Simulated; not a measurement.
# Geometry relaxation, with input and output: BNH5ClO2 (part 1 of 2)

The run: geometry relaxation of BNH5ClO2. Method and program: RKS B3LYP-D4/def2-mTZVP.

The input holds or restrains some coordinates. It belongs to a series of runs on one base structure; here: pulled along the bonds that form and break, towards end A. Figures and captions count atoms from 1; the log counts them from 0 in places.

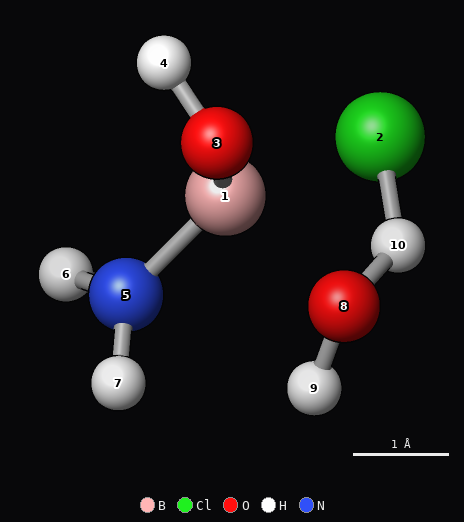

Fig. 1: The starting structure (ball-and-stick view, seen at a tilt; atoms are numbered from 1 in the order of the input).

Input file
```yaml
crystal:
  periodic: [false, false, false]
  atoms:
    - { symbol: B, position_ang: [0.0, 0.0, 0.0] }
    - { symbol: Cl, position_ang: [0.0, 0.0, 2.21] }
    - { symbol: O, position_ang: [1.2211, 0.0, -0.705] }
    - { symbol: H, position_ang: [1.5209, -0.9519, -0.8599] }
    - { symbol: "N", position_ang: [-1.3423, 0.0, -0.775] }
    - { symbol: H, position_ang: [-2.0112, -0.8164, -0.6764] }
    - { symbol: H, position_ang: [-1.5914, 0.8164, -1.4036] }
    - { symbol: O, position_ang: [-0.2139, 1.6086, 0.5392] }
    - { symbol: H, position_ang: [-1.1525, 1.9139, 0.3252] }
    - { symbol: H, position_ang: [-0.1586, 1.1932, 1.6085] }
basis:
  gaussian: { orbitals: def2-mTZVP }
hamiltonian:
  xc: b3lyp
  dispersion: d4
relax:
  f_tol: 0.15
  max_steps: 25
  restrain:
    - { distance: [0, 7], at: 2.61, k: 30.0 }
    - { distance: [9, 1], at: 2.57, k: 30.0 }
    - { distance: [0, 1], at: 1.86, k: 30.0 }
    - { distance: [9, 7], at: 1.01, k: 30.0 }
output:
  orbitals: {}
```

Launch command:
```bash
dft run input.yaml --threads 4 --pin off --max-ram 5120MiB --backend cpu --events-out ev --progress --plain --runs-dir out
```

Output
```
The last accepted step is kept in [file] (removed where the run ends without a failure and the disk answers)
Engine: dft, x86_64-unknown-linux-gnu
Functional definition: B3LYP
  parameter a0 = 0.2
  parameter ax = 0.72
  parameter ac = 0.81
  exchange = (1 - a0 - ax)*slater_x + ax*b88_x + a0*exact_x
  correlation = (1 - ac)*vwn_rpa_c + ac*lyp_c
1065 factors; their error is unknown
mean field evaluation 1: about -18853.1344 eV, gradient 9.2e1 eV
mean field evaluation 2: about -18814.1174 eV, gradient 1.6e2 eV
mean field evaluation 4: about -18867.4347 eV, gradient 1.1e1 eV
mean field evaluation 8: about -18867.6487 eV, gradient 1.6e-1 eV
mean field evaluation 16: about -18867.6976 eV, gradient 8.8e-5 eV
mean field -18867.69762573 eV, -693.3750987608 hartree, gradient 4.0e-5 eV, S^2 0.000000; 0 other end points of the search recorded, 0 dependent functions left out
the calculation of the forces begins
reference -18867.69787673 eV, -693.3751079849 hartree; 25, 25 occupied and 98, 98 virtual orbitals, 1065 factors
relax step   1: F+E_penalty+E_count = -18868.00133191 eV  Δ(F+E_penalty+E_count) = +0.000e0 eV  max|allowed force component| = 6.031e0 eV/Å  E_restraint = 36.76204142 eV  max|allowed force component, restraints' pulls added| = 3.860e1 eV/Å  Δτ_max = 0.0000 Å  (29 SCF iters, accepted)
  distance B 0 - O 7 = 1.7100 Å
  distance H 9 - Cl 1 = 1.3456 Å
  distance B 0 - Cl 1 = 2.2100 Å
  distance H 9 - O 7 = 1.1485 Å
these checks for a lower state are left out or cut short: starts, cluster_reference, orbital_swaps, neighbouring_geometries, increment
1065 factors; their error is unknown
mean field -18868.85179152 eV, -693.4175135713 hartree, gradient 1.6e-5 eV, S^2 0.000000; 0 other end points of the search recorded, 0 dependent functions left out
[... from here on the field's lines of each further geometry are left out, up to the last ...]
relax step   2: F+E_penalty+E_count = -18869.15515804 eV  Δ(F+E_penalty+E_count) = -1.154e0 eV  max|allowed force component| = 3.789e0 eV/Å  E_restraint = 19.46348660 eV  max|allowed force component, restraints' pulls added| = 2.645e1 eV/Å  Δτ_max = 0.1946 Å  (36 SCF iters, accepted)
relax step   3: F+E_penalty+E_count = -18869.57413420 eV  Δ(F+E_penalty+E_count) = -4.190e-1 eV  max|allowed force component| = 3.370e0 eV/Å  E_restraint = 7.73521524 eV  max|allowed force component, restraints' pulls added| = 1.567e1 eV/Å  Δτ_max = 0.1947 Å  (37 SCF iters, accepted)
relax step   4: F+E_penalty+E_count = -18870.00335436 eV  Δ(F+E_penalty+E_count) = -4.292e-1 eV  max|allowed force component| = 2.984e0 eV/Å  E_restraint = 1.75320506 eV  max|allowed force component, restraints' pulls added| = 7.024e0 eV/Å  Δτ_max = 0.1948 Å  (31 SCF iters, accepted)
relax step   5: F+E_penalty+E_count = -18870.67463686 eV  Δ(F+E_penalty+E_count) = -6.713e-1 eV  max|allowed force component| = 1.788e0 eV/Å  E_restraint = 0.05420483 eV  max|allowed force component, restraints' pulls added| = 1.672e0 eV/Å  Δτ_max = 0.1947 Å  (31 SCF iters, accepted)
relax step   6: F+E_penalty+E_count = -18871.09976749 eV  Δ(F+E_penalty+E_count) = -4.251e-1 eV  max|allowed force component| = 1.423e0 eV/Å  E_restraint = 0.01830108 eV  max|allowed force component, restraints' pulls added| = 1.364e0 eV/Å  Δτ_max = 0.1998 Å  (36 SCF iters, accepted)
relax step   7: F+E_penalty+E_count = -18871.41837359 eV  Δ(F+E_penalty+E_count) = -3.186e-1 eV  max|allowed force component| = 1.413e0 eV/Å  E_restraint = 0.01999620 eV  max|allowed force component, restraints' pulls added| = 1.413e0 eV/Å  Δτ_max = 0.1948 Å  (35 SCF iters, accepted)
relax step   8: F+E_penalty+E_count = -18871.63989119 eV  Δ(F+E_penalty+E_count) = -2.215e-1 eV  max|allowed force component| = 7.599e-1 eV/Å  E_restraint = 0.01306069 eV  max|allowed force component, restraints' pulls added| = 6.948e-1 eV/Å  Δτ_max = 0.2000 Å  (36 SCF iters, accepted)
relax step   9: F+E_penalty+E_count = -18871.76426887 eV  Δ(F+E_penalty+E_count) = -1.244e-1 eV  max|allowed force component| = 8.008e-1 eV/Å  E_restraint = 0.01220416 eV  max|allowed force component, restraints' pulls added| = 7.797e-1 eV/Å  Δτ_max = 0.2000 Å  (35 SCF iters, accepted)
relax step  10: F+E_penalty+E_count = -18871.84598686 eV  Δ(F+E_penalty+E_count) = -8.172e-2 eV  max|allowed force component| = 8.303e-1 eV/Å  E_restraint = 0.01237447 eV  max|allowed force component, restraints' pulls added| = 1.134e-1 eV/Å  Δτ_max = 0.2000 Å  (36 SCF iters, accepted)
relax step  11: F+E_penalty+E_count = -18871.74380837 eV  Δ(F+E_penalty+E_count) = +1.022e-1 eV  max|allowed force component| = 2.363e0 eV/Å  E_restraint = 0.01110850 eV  max|allowed force component, restraints' pulls added| = 2.363e0 eV/Å  Δτ_max = 0.1959 Å  (35 SCF iters, rejected (line search))
the calculation of the forces begins
reference -18871.56121064 eV, -693.5170828875 hartree; 25, 25 occupied and 98, 98 virtual orbitals, 1065 factors
relax step  12: F+E_penalty+E_count = -18871.86092123 eV  Δ(F+E_penalty+E_count) = -1.493e-2 eV  max|allowed force component| = 7.712e-1 eV/Å  E_restraint = 0.01210044 eV  max|allowed force component, restraints' pulls added| = 1.427e-1 eV/Å  Δτ_max = 0.0955 Å  (30 SCF iters, accepted)
```

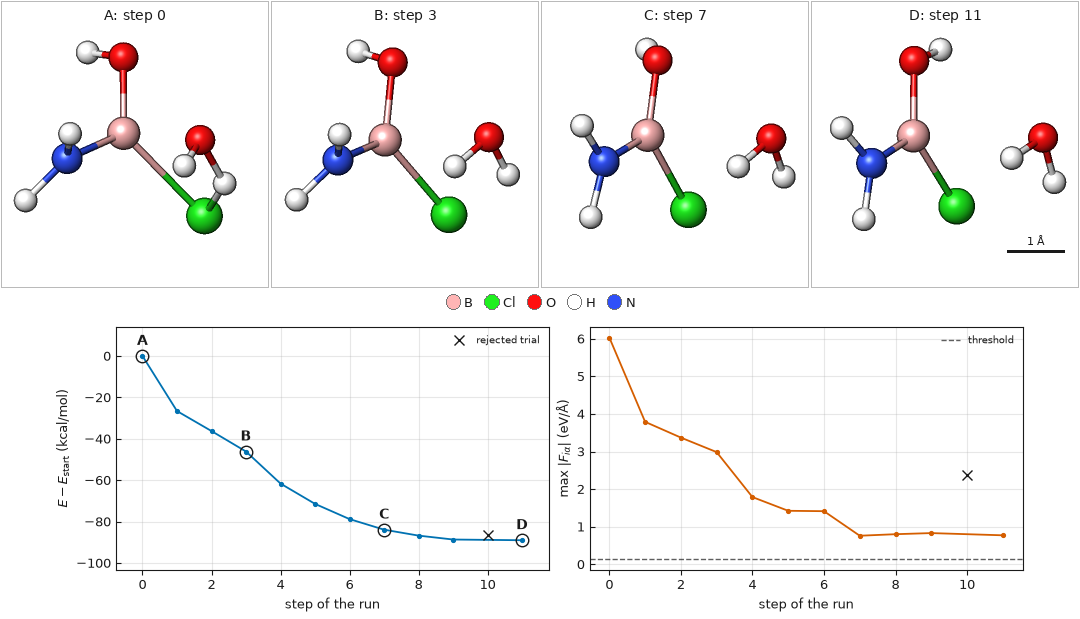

Fig. 2: Frames of the restrained relaxation (ball-and-stick view, seen at a tilt) above the curves, on which the letters mark them (the first geometry is step 0 here and step 1 in the log).

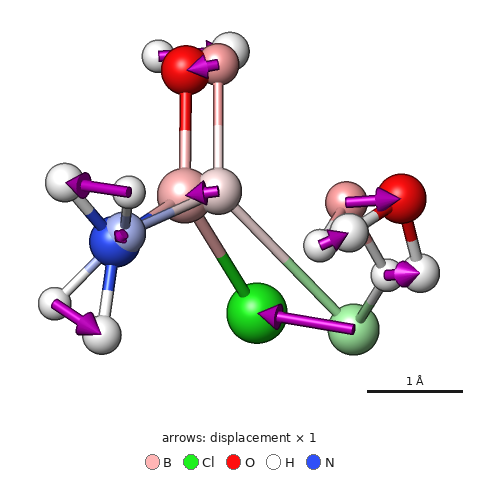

Fig. 3: Start (faint) and end (solid) with the displacements as pink arrows, at true length (ball-and-stick view, seen at a tilt). The two geometries are laid on each other by the best rigid fit. The atom that moves furthest after the best rigid fit is Cl2 (1.09 Å). By element the largest moves are Cl 1.09 Å, H 0.82 Å, O 0.61 Å, B 0.36 Å, N 0.15 Å. Distances before and after: Cl2–H10 1.346 → 2.573 Å, B1–Cl2 2.210 → 1.849 Å, O8–H10 1.148 → 0.986 Å, B1–N5 1.550 → 1.401 Å. Bonds break: Cl2–H10 (1.35 → 2.57 Å). Among the angles that change: H9–O8–H10 110.6° → 104.0°, H6–N5–H7 120.0° → 114.8°, B1–O3–H4 109.5° → 114.0°. After 11 geometry steps the energy has fallen by 89.0 kcal/mol. The largest force component goes from 6 to 0.77 eV/Å. The line search rejected the trial step at point 10 (counted from 0) and went back. (Atoms are counted from 1 in the order of the input.)

```
  distance B 0 - O 7 = 2.6196 Å
  distance H 9 - Cl 1 = 2.5729 Å
  distance B 0 - Cl 1 = 1.8489 Å
  distance H 9 - O 7 = 0.9859 Å
1065 factors; their error is unknown
mean field -18871.56095799 eV, -693.5170736026 hartree, gradient 1.5e-5 eV, S^2 0.000000; 1 other end points of the search recorded, 0 dependent functions left out
the calculation of the forces begins
reference -18871.56121064 eV, -693.5170828875 hartree; 25, 25 occupied and 98, 98 virtual orbitals, 1065 factors
Total energy: -18871.86117389 eV, -693.5281063334 hartree
Atom 0 at    -0.114931    -0.298174    -0.157624 Å, force     0.056184    -0.382970     0.223369 eV/Å
Atom 1 at    -0.022964    -0.849993     1.604607 Å, force    -0.027676    -0.000043    -0.311382 eV/Å
Atom 2 at     1.019889    -0.199875    -0.895931 Å, force     0.080353    -0.113570     0.082211 eV/Å
Atom 3 at     1.828560    -0.401276    -0.404333 Å, force    -0.128613     0.139013    -0.063736 eV/Å
Atom 4 at    -1.385294    -0.170506    -0.735271 Å, force    -0.129567     0.069908     0.094614 eV/Å
Atom 5 at    -2.244463    -0.369893    -0.243576 Å, force     0.142679    -0.003364    -0.094761 eV/Å
Atom 6 at    -1.495411     0.018438    -1.720202 Å, force    -0.018340    -0.018025    -0.008995 eV/Å
Atom 7 at    -0.096147     2.148303     0.778824 Å, force    -0.180996    -0.151575     0.771219 eV/Å
Atom 8 at    -0.980874     2.173148     0.383965 Å, force     0.095106     0.008934     0.048002 eV/Å
Atom 9 at    -0.236264     1.713627     1.652541 Å, force     0.110871     0.451693    -0.740542 eV/Å
Dipole moment:    -0.412692    -0.053234    -0.125419 e Å
```

Trajectory as extended XYZ (Å, eV, eV/Å), 12 frames, from step=1 to step=12
```
10
Properties=species:S:1:pos:R:3:forces:R:3 step=1 energy=-18868.00133
B     0.0000    0.0000    0.0000   -2.0637   4.9495  -2.5168
Cl    0.0000    0.0000    2.2100    0.8123  -6.0311   2.7751
O     1.2211    0.0000   -0.7050   -0.3478  -2.8489   1.6901
H     1.5209   -0.9519   -0.8599   -0.3484   1.7525  -0.0535
N    -1.3423    0.0000   -0.7750   -0.1483  -2.5524   1.0355
H    -2.0112   -0.8164   -0.6764    0.9370   1.8428  -0.7225
H    -1.5914    0.8164   -1.4036    0.4782  -1.8723   1.0968
O    -0.2139    1.6086    0.5392   -0.4708   2.0277  -2.0046
H    -1.1525    1.9139    0.3252    1.7460  -0.8179   0.4301
H    -0.1586    1.1932    1.6085   -0.5944   3.5502  -1.7301
10
Properties=species:S:1:pos:R:3:forces:R:3 step=2 energy=-18869.15516
B    -0.0018   -0.0923    0.0236   -1.5322   3.7895  -1.9933
Cl    0.0260   -0.1921    2.1928    0.1785  -2.2862  -0.7615
O     1.2133   -0.0237   -0.6821   -0.8235  -1.9334   1.6372
H     1.5228   -0.9450   -0.8640    0.0059   0.9426  -0.0962
N    -1.3372   -0.0223   -0.7624    0.7136  -1.4043   1.2860
H    -2.0091   -0.8061   -0.6836    0.3900   1.1915  -0.3776
H    -1.5826    0.7953   -1.3893    0.6308  -1.8671   0.9810
O    -0.2199    1.7741    0.5635    0.4274  -0.0392   0.6149
H    -1.1584    1.9196    0.3247    0.4993  -0.1685   0.5476
H    -0.1811    1.3563    1.5399   -0.4899   1.7751  -1.8380
```

The B3LYP-D4/def2-mTZVP relaxation behind this (10 atoms in its input) took 11 s (wall time) on 4 threads of Intel Xeon 6975P-C (Granite Rapids), with a peak memory of 0.3 GiB. The host was shared with other jobs. The program was a development build.
